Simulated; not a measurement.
# Layer-resolved density of states of 1T-ZnF₂ monolayer

The density of states of 1T-ZnF₂ monolayer, projected onto the atoms of each layer (PBE-D3(BJ), 24 × 24 k-points in the plane). Symbols along the top name the layers, the dashed line is the valence edge. The brightest or darkest 1 % of values share one colour.

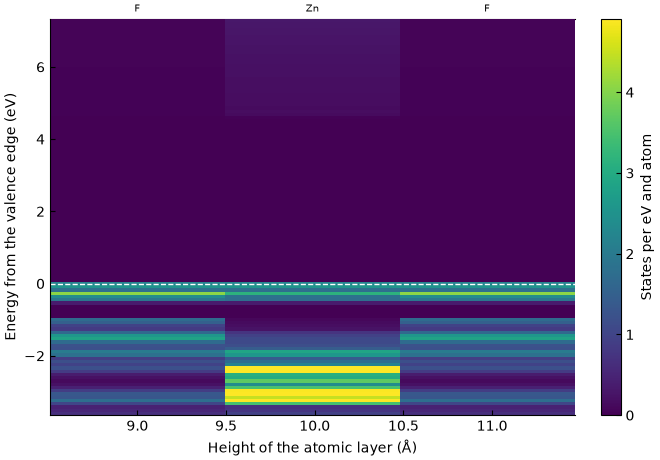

On this mesh of k-points the gap is 4.56 eV, and no layer has states in it. In the top 1 eV of the valence band the F layers at 9.0 and 11.0 Å have the most states per atom (1.41 per eV), in the lowest 1 eV of the conduction band the Zn layer at 10.0 Å (0.15). The sheet is a model: the run doesn't tell whether it can be made.

Values given without a source come from calculations.

The run (SCF, bands and DOS, PBE-D3(BJ), ZnF2, 3 atoms, k-mesh 24×24×1, cutoff 420 eV) took 15 s on 2 threads of Intel Xeon at 2.70GHz, shared host.
